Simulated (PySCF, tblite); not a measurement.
# C8H15BO: geometry, infrared bands and NMR shifts

Aim: predict the infrared bands and NMR shifts of C8H15BO (`C#CCC(C)(C)COBC`).

The runs use tblite 0.8.0 and PySCF 2.14.0, with density-fitted response routines of our own; the level of theory stands in each step. All values are computed, except where a source is named. Atoms count from 0, in the outputs and in this text.

**1. The molecule as given**

25 atoms, charge 0, multiplicity 1; geometry from: force field or distance geometry start.

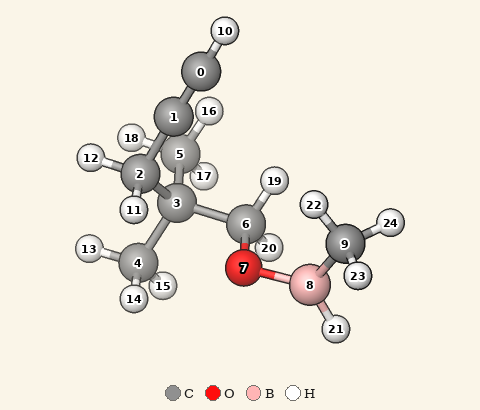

The starting geometry (carbon grey, oxygen red, boron pink, hydrogen white), atoms numbered; sticks join atoms by distance.

**2. Relaxing the molecule with GFN2-xTB**

What the job is given:

```
{"job": {"kind": "relax", "xc": "GFN2-xTB", "basis": "xTB"}, "charge": 0, "multiplicity": 1}
C     -1.781300     2.515300     0.607100
C     -1.705300     1.328400     0.736200
C     -1.579200    -0.137600     0.918600
C     -0.832200    -0.821900    -0.261000
C     -0.739300    -2.341700     0.060500
C     -1.616400    -0.649100    -1.576500
C      0.599900    -0.249100    -0.423900
O      1.321500    -0.362000     0.796400
B      2.648400     0.244600     0.625800
C      2.863000     1.776400     0.990100
H     -1.870600     3.564600     0.484600
H     -1.074300    -0.332000     1.880600
H     -2.620100    -0.549700     1.013200
H     -1.748700    -2.785200     0.143400
H     -0.198800    -2.510400     1.008100
H     -0.201600    -2.873000    -0.746700
H     -1.673100     0.427400    -1.853200
H     -1.109500    -1.196500    -2.403300
H     -2.646100    -1.040800    -1.470400
H      0.524100     0.817500    -0.731700
H      1.115100    -0.808500    -1.229100
H      3.551000    -0.403900     0.248600
H      1.919500     2.233600     1.346500
H      3.621100     1.853000     1.788500
H      3.222000     2.324900     0.088500
```

Launch:

```console
OMP_NUM_THREADS=1 python probes_run.py task.json out
```

This one command runs all jobs of the session in turn.

The program printed:

```text
step      E/eV     max force
  0    -816.81472    2.176
  1    -816.96523    2.304
  2    -816.91541    4.621
  3    -817.07154    0.309
  4    -817.08322    0.248
  5    -817.09770    0.227
  6    -817.10316    0.233
  7    -817.11867    0.192
  8    -817.12413    0.147
  9    -817.12815    0.160
 10    -817.13233    0.186
 11    -817.13902    0.203
 12    -817.14695    0.203
 13    -817.15598    0.204
 14    -817.16750    0.267
 15    -817.18920    0.502
 16    -817.21738    1.090
 17    -817.25569    0.760
 18    -817.32172    0.788
 19    -817.37348    0.881
 20    -817.41562    0.785
 21    -817.46944    0.615
 22    -817.52283    0.629
 23    -817.57123    0.614
 24    -817.61879    0.522
 25    -817.65136    0.371
 26    -817.67226    0.299
 27    -817.68811    0.315
 28    -817.70238    0.344
 29    -817.71784    0.365
 30    -817.73756    0.443
 31    -817.76229    0.494
 32    -817.78421    0.418
 33    -817.80540    0.305
 34    -817.82374    0.293
 35    -817.84035    0.305
 36    -817.85318    0.316
 37    -817.86295    0.220
 38    -817.87053    0.239
 39    -817.87730    0.200
 40    -817.88336    0.253
 41    -817.88771    0.198
 42    -817.89094    0.138
 43    -817.89409    0.145
 44    -817.89731    0.165
 45    -817.90007    0.153
 46    -817.90195    0.092
 47    -817.90331    0.076
 48    -817.90474    0.118
 49    -817.90638    0.107
 50    -817.90768    0.071
 51    -817.90847    0.058
 52    -817.90910    0.059
 53    -817.90993    0.093
 54    -817.91101    0.098
 55    -817.91209    0.066
 56    -817.91299    0.069
 57    -817.91384    0.070
 58    -817.91494    0.085
 59    -817.91644    0.101
 60    -817.91828    0.091
 61    -817.92030    0.096
 62    -817.92242    0.099
 63    -817.92464    0.102
 64    -817.92670    0.103
 65    -817.92846    0.099
 66    -817.93019    0.099
 67    -817.93235    0.113
 68    -817.93510    0.136
 69    -817.93812    0.115
 70    -817.94103    0.107
 71    -817.94371    0.094
 72    -817.94617    0.104
 73    -817.94808    0.080
 74    -817.94906    0.056
 75    -817.94946    0.053
 76    -817.94974    0.045
 77    -817.95007    0.036
 78    -817.95056    0.033
 79    -817.95077    0.032
 80    -817.95096    0.030
 81    -817.95118    0.035
 82    -817.95154    0.039
 83    -817.95204    0.044
 84    -817.95261    0.047
 85    -817.95320    0.044
 86    -817.95374    0.044
 87    -817.95414    0.041
 88    -817.95437    0.032
 89    -817.95454    0.026
 90    -817.95472    0.029
 91    -817.95500    0.036
 92    -817.95536    0.051
 93    -817.95576    0.058
 94    -817.95618    0.055
 95    -817.95668    0.049
 96    -817.95726    0.045
 97    -817.95779    0.047
 98    -817.95819    0.035
 99    -817.95851    0.037
100    -817.95878    0.038
101    -817.95901    0.027
102    -817.95917    0.026
103    -817.95928    0.020
104    -817.95937    0.021
105    -817.95946    0.025
106    -817.95954    0.062
107    -817.95964    0.056
108    -817.95980    0.031
109    -817.96043    0.055
110    -817.96062    0.043
111    -817.96087    0.032
112    -817.96102    0.030
113    -817.96125    0.037
114    -817.96144    0.032
115    -817.96160    0.028
116    -817.96174    0.025
117    -817.96188    0.032
118    -817.96204    0.034
119    -817.96217    0.022
120    -817.96226    0.017
121    -817.96232    0.015
122    -817.96237    0.017
123    -817.96242    0.011
124    -817.96246    0.011
125    -817.96249    0.013
126    -817.96252    0.012
127    -817.96254    0.011
128    -817.96257    0.012
129    -817.96260    0.013
130    -817.96264    0.021
131    -817.96269    0.019
132    -817.96272    0.015
133    -817.96275    0.012
134    -817.96278    0.013
135    -817.96280    0.014
136    -817.96282    0.008
```

The steps of the relaxation: (not every step is listed) (the energy doesn't fall at every step)

| step | energy from step 0 (eV) | largest force (eV/Å) |
| --- | --- | --- |
| 0 | 0.0000 | 2.1763 |
| 1 | -0.1505 | 2.3038 |
| 2 | -0.1007 | 4.6205 |
| 3 | -0.2568 | 0.3093 |
| 4 | -0.2685 | 0.2481 |
| 5 | -0.2830 | 0.2269 |
| 6 | -0.2884 | 0.2325 |
| 7 | -0.3039 | 0.1921 |
| 8 | -0.3094 | 0.1470 |
| 20 | -0.6009 | 0.7847 |
| 32 | -0.9695 | 0.4184 |
| 44 | -1.0826 | 0.1650 |
| 56 | -1.0983 | 0.0688 |
| 68 | -1.1204 | 0.1363 |
| 80 | -1.1362 | 0.0296 |
| 92 | -1.1406 | 0.0506 |
| 104 | -1.1447 | 0.0210 |
| 116 | -1.1470 | 0.0253 |
| 128 | -1.1479 | 0.0121 |
| 131 | -1.1480 | 0.0193 |
| 132 | -1.1480 | 0.0150 |
| 133 | -1.1480 | 0.0121 |
| 134 | -1.1481 | 0.0130 |
| 135 | -1.1481 | 0.0142 |
| 136 | -1.1481 | 0.0085 |

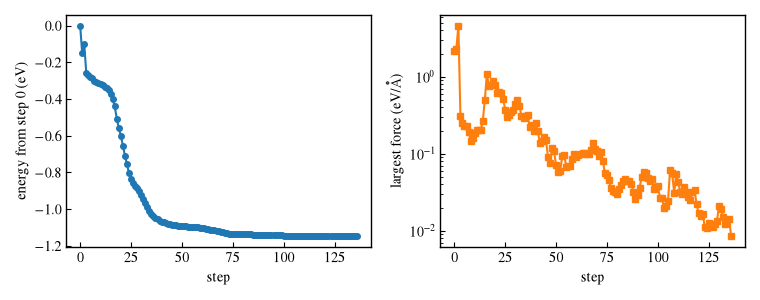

Energy and force, step by step.

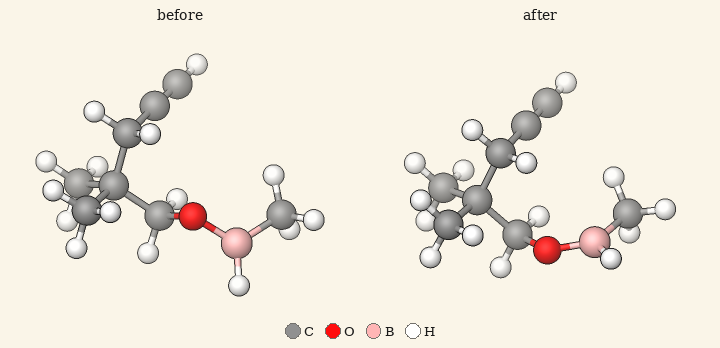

Before and after, at one scale.

Distances of close pairs at the start and the end, largest changes first:

| bond | before (Å) | after (Å) | change (Å) |
| --- | --- | --- | --- |
| O7–B8 | 1.469 | 1.328 | -0.141 |
| C1–C2 | 1.483 | 1.448 | -0.035 |
| C2–H12 | 1.123 | 1.094 | -0.030 |
| C3–C4 | 1.556 | 1.529 | -0.027 |
| C5–H17 | 1.114 | 1.088 | -0.026 |
| C5–H16 | 1.113 | 1.088 | -0.025 |
| C9–H24 | 1.115 | 1.090 | -0.025 |
| C5–H18 | 1.107 | 1.088 | -0.019 |

The final coordinates are the input of the step that follows.

**3. Vibrational analysis with GFN2-xTB**

What the job is given:

```
{"job": {"kind": "ir", "xc": "GFN2-xTB", "basis": "xTB"}, "charge": 0, "multiplicity": 1}
C     -1.451472     2.494921     0.642950
C     -1.324347     1.313617     0.790292
C     -1.169413    -0.115960     0.959811
C     -0.711276    -0.828528    -0.329009
C     -0.665303    -2.335482    -0.072956
C     -1.679296    -0.519723    -1.471512
C      0.695478    -0.329563    -0.714863
O      1.646855    -0.686923     0.260608
B      2.380988     0.140203     0.995173
C      2.346623     1.730359     0.898266
H     -1.564394     3.531563     0.526907
H     -0.433663    -0.299045     1.748830
H     -2.127777    -0.533828     1.281740
H     -1.640303    -2.699941     0.243912
H      0.064901    -2.563239     0.699696
H     -0.378981    -2.863706    -0.979693
H     -1.714516     0.550205    -1.664067
H     -1.370165    -1.027011    -2.382873
H     -2.681879    -0.855175    -1.215438
H      0.668319     0.755150    -0.863293
H      1.001835    -0.806332    -1.653963
H      3.092480    -0.418644     1.748816
H      1.338174     2.119034     1.035164
H      2.984486     2.203973     1.638431
H      2.681708     2.068221    -0.082014
```

The program printed:

```text
mode    cm-1     km/mol
  1      36.5      0.80
  2      71.7      0.74
  3      93.7      0.68
  4      95.1      0.09
  5     134.8      0.06
  6     169.5      1.22
  7     194.9      0.09
  8     212.8      0.68
  9     231.1      0.20
 10     278.3      0.29
 11     296.7      0.23
 12     324.2      1.01
 13     348.1      4.28
 14     361.5      0.67
 15     386.6      0.07
 16     489.8      5.06
 17     505.7      2.16
 18     512.6      0.69
 19     627.3      9.47
 20     642.6     23.07
 21     662.2     15.61
 22     802.1      0.50
 23     835.1      1.10
 24     901.7     30.08
 25     904.3     86.95
 26     933.3      3.83
 27     935.9      8.20
 28     962.5     21.97
 29     965.9      4.38
 30     978.3     20.43
 31    1004.8      2.75
 32    1034.9      1.52
 33    1040.2      1.58
 34    1128.7     56.30
 35    1138.2     16.65
 36    1187.5     10.70
 37    1217.6     11.50
 38    1262.5     10.76
 39    1270.0     18.26
 40    1316.8     17.63
 41    1331.1     88.10
 42    1362.6    249.28
 43    1389.4     39.92
 44    1405.9      5.46
 45    1421.2      2.01
 46    1444.7      2.72
 47    1464.2      2.49
 48    1490.3      0.41
 49    1494.4      1.21
 50    1502.3      2.59
 51    1503.8      1.00
 52    1505.9      5.97
 53    1508.2      1.25
 54    2292.2     17.46
 55    2573.4    192.62
 56    2911.9     45.02
 57    2936.4     31.55
 58    2945.4     28.30
 59    2960.7     24.68
 60    3005.5     32.86
 61    3017.4     12.82
 62    3027.2     12.64
 63    3030.0     23.93
 64    3033.1     53.07
 65    3037.9     68.86
 66    3042.0     18.40
 67    3046.8     22.84
 68    3054.2     41.21
 69    3394.7      2.96
```

The strongest bands and the atoms that carry them (share of the mass-weighted mode):

| cm⁻¹ | km/mol | atoms |
| --- | --- | --- |
| 904 | 87.0 | B8 22 %, H24 19 %, H21 18 %, C9 11 % |
| 1129 | 56.3 | H21 42 %, O7 18 %, C6 10 % |
| 1331 | 88.1 | H19 35 %, C6 12 %, C3 12 % |
| 1363 | 249.3 | B8 38 %, O7 27 %, H20 18 % |
| 2573 | 192.6 | H21 92 % |
| 2912 | 45.0 | H20 83 % |
| 3033 | 53.1 | H18 49 %, H15 27 % |
| 3038 | 68.9 | H15 43 %, H16 16 %, H18 11 %, H17 10 % |

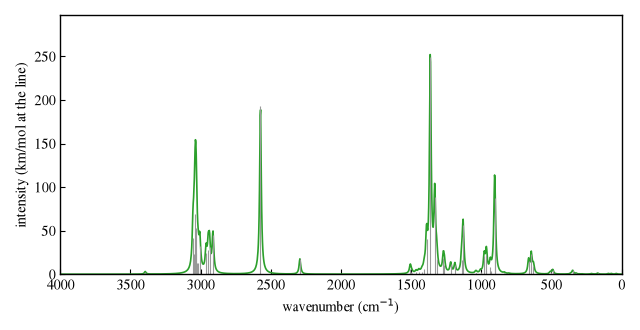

The infrared spectrum from these modes, unscaled. Lines are broadened to a width of 14 cm⁻¹ (Lorentzian).

**4. NMR shieldings: PBE0/pcSseg-1**

The job, as its differences from that of step 3:

```diff
@@ -1,2 +1,2 @@
-{"job": {"kind": "ir", "xc": "GFN2-xTB", "basis": "xTB"}, "charge": 0, "multiplicity": 1}
+{"job": {"kind": "nmr", "xc": "PBE0", "basis": "pcSseg-1"}, "charge": 0, "multiplicity": 1}
 C     -1.451472     2.494921     0.642950
```

With the program's defaults for keys left out, this is: GIAO PBE0/pcSseg-1 NMR shielding, non-relativistic, gas phase.

The program printed:

```text
coarse grid: 20160 points
cycle   1  E = -413.1914013463  dE =  1.118e+00  |g| = 7.147e-01  |ddm| = 4.436e+00
cycle   2  E = -413.1334838169  dE =  5.792e-02  |g| = 9.253e-01  |ddm| = 1.404e+00
cycle   3  E = -413.2997540169  dE = -1.663e-01  |g| = 1.635e-01  |ddm| = 8.124e-01
cycle   4  E = -413.3047215955  dE = -4.968e-03  |g| = 3.385e-02  |ddm| = 1.392e-01
cycle   5  E = -413.3049696469  dE = -2.481e-04  |g| = 8.696e-03  |ddm| = 3.432e-02
cycle   6  E = -413.3049836075  dE = -1.396e-05  |g| = 4.455e-03  |ddm| = 1.057e-02
cycle   7  E = -413.3049878538  dE = -4.246e-06  |g| = 1.604e-03  |ddm| = 4.206e-03
final grid: 192664 points
cycle   8  E = -413.3792058481  dE = -1.003e-04  |g| = 1.333e-02  |ddm| = 6.808e-02
cycle   9  E = -413.3791662156  dE =  3.963e-05  |g| = 1.929e-02  |ddm| = 2.561e-02
cycle  10  E = -413.3792441166  dE = -7.790e-05  |g| = 3.506e-03  |ddm| = 1.557e-02
cycle  11  E = -413.3792468893  dE = -2.773e-06  |g| = 7.633e-04  |ddm| = 2.830e-03
cycle  12  E = -413.3792470056  dE = -1.163e-07  |g| = 3.295e-04  |ddm| = 7.903e-04
cycle  13  E = -413.3792470280  dE = -2.235e-08  |g| = 6.449e-05  |ddm| = 2.880e-04
cycle  14  E = -413.3792470289  dE = -9.180e-10  |g| = 1.996e-05  |ddm| = 7.726e-05
converged SCF energy = -413.3792470289

GIAO shielding tensors (ppm)
atom      isotropic    diamagn.    paramagn.     s11        s22        s33       span
  0 C      108.254     259.715    -151.460     34.210     38.211    252.342    218.132
  1 C       97.579     263.841    -166.263      0.842      1.105    290.788    289.946
  2 C      158.677     251.475     -92.798    136.409    158.061    181.561     45.152
  3 C      148.451     247.996     -99.545    142.533    148.295    154.525     11.992
  4 C      160.000     246.581     -86.582    139.855    152.283    187.860     48.005
  5 C      162.088     247.610     -85.522    147.489    151.244    187.532     40.043
  6 C      111.511     248.455    -136.944     80.518    105.997    148.019     67.500
  7 O      128.394     396.017    -267.623    -66.453    107.259    344.377    410.830
  8 B       51.818     192.381    -140.562      3.402     53.883     98.169     94.767
  9 C      183.247     255.889     -72.642    169.334    189.553    190.855     21.521
 10 H       30.242      35.297      -5.056     24.657     25.155     40.913     16.256
 11 H       29.327      31.861      -2.534     26.383     28.386     33.212      6.829
 12 H       29.802      29.757       0.045     24.156     29.687     35.563     11.407
 13 H       31.048      30.341       0.707     26.860     28.800     37.485     10.624
 14 H       29.899      30.341      -0.442     24.842     29.141     35.713     10.871
 15 H       30.786      30.482       0.304     26.821     27.609     37.928     11.107
 16 H       30.043      31.405      -1.362     24.903     29.872     35.355     10.452
 17 H       31.019      31.213      -0.194     26.933     28.416     37.708     10.774
 18 H       30.851      30.820       0.032     27.406     27.630     37.519     10.113
 19 H       27.124      35.367      -8.244     24.338     27.076     29.958      5.620
 20 H       28.048      32.947      -4.899     23.493     28.664     31.988      8.494
 21 H       26.239      30.240      -4.001     23.798     26.584     28.336      4.538
 22 H       30.592      34.719      -4.127     23.907     30.122     37.748     13.840
 23 H       31.026      29.362       1.664     27.640     27.716     37.724     10.084
 24 H       31.539      31.888      -0.349     26.887     30.564     37.166     10.280
```

It took 2.3 min on 1 thread of Arm Neoverse N1, shared host; peak memory 1.2 GiB.

The references, computed at this level on geometries of the same kind, shield at (ppm): ¹H TMS 31.72, ¹³C TMS 186.9, ¹⁷O H2O 336.1, ¹¹B BF3·OEt2 100.1. Their shielding less the atom's gives the shift. The references are single molecules in the gas phase, so shifts against H2O, NH3, PH3, H3PO4 or CFCl3 are not on the usual liquid scales and can be off by tens of ppm. Atoms listed in one row are averaged.

| atoms | environment | σ (ppm) | δ (ppm) | δ scaled to CDCl3 |
| --- | --- | --- | --- | --- |
| C1 | alkyne carbon | 97.6 | 89.3 | 85.3 |
| C0 | terminal alkyne carbon | 108.3 | 78.7 | 74.9 |
| C6 | sp3 CH2 bonded to O | 111.5 | 75.4 | 71.7 |
| C3 | quaternary sp3 carbon | 148.5 | 38.5 | 35.6 |
| C2 | propargylic sp3 CH2 | 158.7 | 28.2 | 25.7 |
| C4, C5 | methyl carbon | 161.0 | 25.9 | 23.3 |
| C9 | methyl carbon bonded to B | 183.2 | 3.7 | 1.7 |
| H21 | hydrogen on a boron bonded to C, O | 26.24 | 5.48 | – |
| H19, H20 | hydrogen on an sp3 CH2 bonded to O | 27.59 | 4.13 | 4.00 |
| H11, H12 | hydrogen on a propargylic sp3 CH2 | 29.56 | 2.15 | 2.13 |
| H10 | hydrogen on a terminal alkyne carbon | 30.24 | 1.48 | 1.50 |
| H13, H14, H15, H16, H17, H18 | hydrogen on a methyl carbon | 30.61 | 1.11 | 1.15 |
| H22, H23, H24 | hydrogen on a methyl carbon bonded to B | 31.05 | 0.66 | 0.73 |
| O7 | oxygen bonded to C, B | 128.4 | 207.7 | – |
| B8 | boron bonded to C, O, H | 51.8 | 48.2 | – |

The scaled column applies a straight-line fit of computed shieldings to shifts measured in CDCl3 (root-mean-square error 0.16 ppm for H, 1.9 ppm for C).

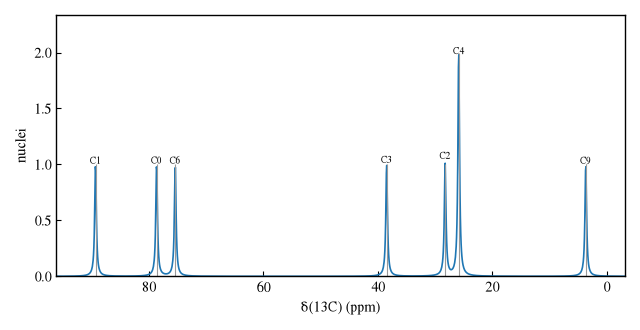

¹³C lines at the computed shifts, without couplings. Lines are broadened to a width of 0.34 ppm (Lorentzian).

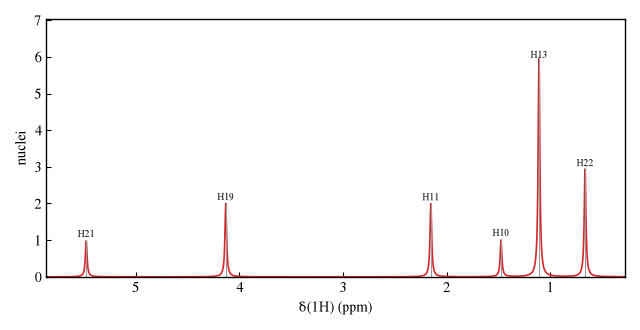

¹H lines at the computed shifts, without couplings. Lines are broadened to a width of 0.02 ppm (Lorentzian).

Charges from the same density, by scheme (e):

| atoms | Mulliken | IAO | Hirshfeld | ESP fit |
| --- | --- | --- | --- | --- |
| C0 | -0.41 | -0.26 | -0.11 | -0.52 |
| C1 | 0.16 | -0.02 | -0.02 | 0.14 |
| C2 | -0.02 | -0.28 | -0.05 | -0.42 |
| C3 | -0.68 | 0.05 | 0.03 | 0.52 |
| C4, C5 | -0.13 | -0.42 | -0.12 | -0.57 |
| C6 | 0.21 | -0.05 | 0.01 | 0.16 |
| O7 | -0.48 | -0.35 | -0.14 | -0.51 |
| B8 | 0.37 | 0.26 | 0.19 | 0.67 |
| C9 | -0.58 | -0.61 | -0.21 | -0.71 |

Hirshfeld charges:

C0 -0.11; C1 -0.02; C2 -0.05; C3 0.03; C4 -0.12; C5 -0.12; C6 0.01; O7 -0.14; B8 0.19; C9 -0.21; H10 0.09; H11 0.05; H12 0.06; H13 0.04; H14 0.04; H15 0.04; H16 0.03; H17 0.04; H18 0.04; H19 0.04; H20 0.04; H21 -0.08; H22 0.03; H23 0.04; H24 0.04

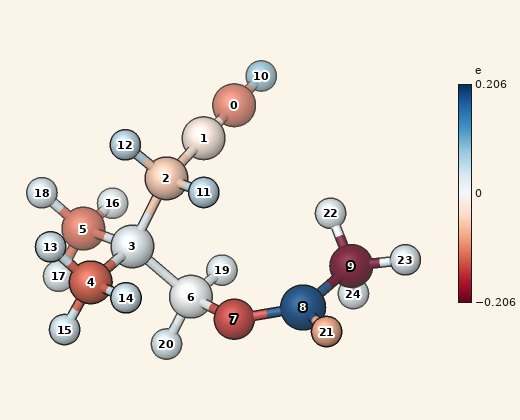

Hirshfeld charges, as colours on the atoms.

Mayer bond orders: C0–C1 2.53, C1–C2 1.11, C2–C3 0.98, C3–C4 1.03, C3–C5 1.02, C3–C6 0.96, C6–O7 0.87, O7–B8 1.24, B8–C9 1.01.

The fields below are evaluated on a grid from the run's orbitals.

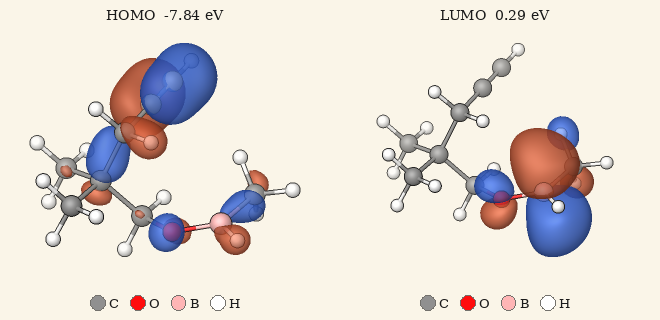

PBE0/pcSseg-1 orbitals near the gap, drawn at the value that encloses 70 % of each; the two colours are the two signs.

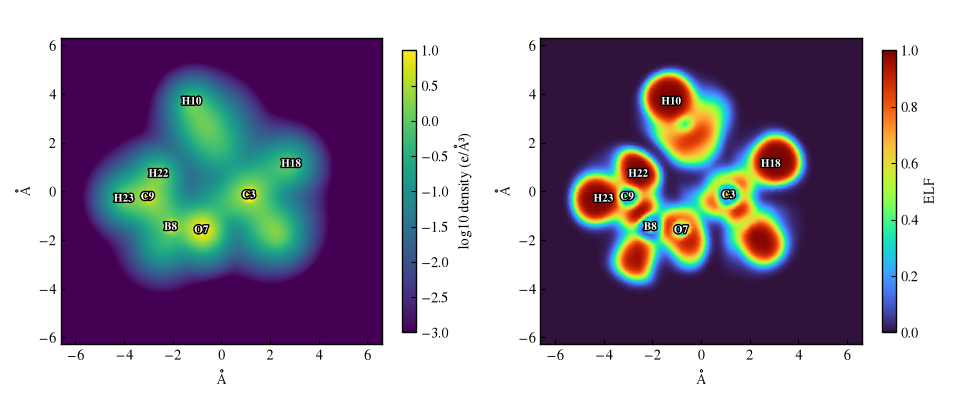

Density (left) and ELF (right) in a plane through or near 8 of the atoms.

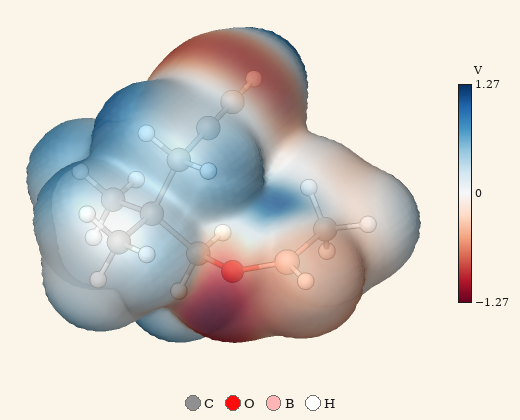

The potential that a unit positive charge feels on the 0.002 e/bohr³ surface, from -1.03 V near O7 to 1.27 V near H10.

**5. Outcome**

| quantity | value |
| --- | --- |
| strongest single infrared mode (GFN2-xTB) | 1363 cm⁻¹, 249 km/mol |
| zero-point energy (GFN2-xTB) | 132.4 kcal/mol |
| ¹³C shifts against TMS (PBE0/pcSseg-1, means over atoms taken as alike) | 89.3, 78.7, 75.4, 38.5, 28.2, 25.9, 3.7 ppm |
| ¹H shifts against TMS (PBE0/pcSseg-1, means over atoms taken as alike) | 5.48, 4.13, 2.15, 1.48, 1.11, 0.66 ppm |
| ¹⁷O shifts against H2O (PBE0/pcSseg-1) | 207.7 ppm |
| ¹¹B shifts against BF3·OEt2 (PBE0/pcSseg-1) | 48.2 ppm |
| surface potential, least and greatest | -1.03 V and 1.27 V |

The optimisation took 136 steps and gained 1.148 eV; among the close pairs (by a distance rule), O7–B8 changed most, from 1.469 to 1.328 Å. No mode is imaginary among the 69: a minimum at this level. The strongest single mode, at 1363 cm⁻¹, is carried by B8, O7, H20. GFN2-xTB is a fitted tight-binding method: band positions and strengths are rough. Its intensities can rank the bands wrongly. At PBE0/pcSseg-1: Shielding is most anisotropic at O7 (span 411 ppm, paramagnetic term -268 ppm).
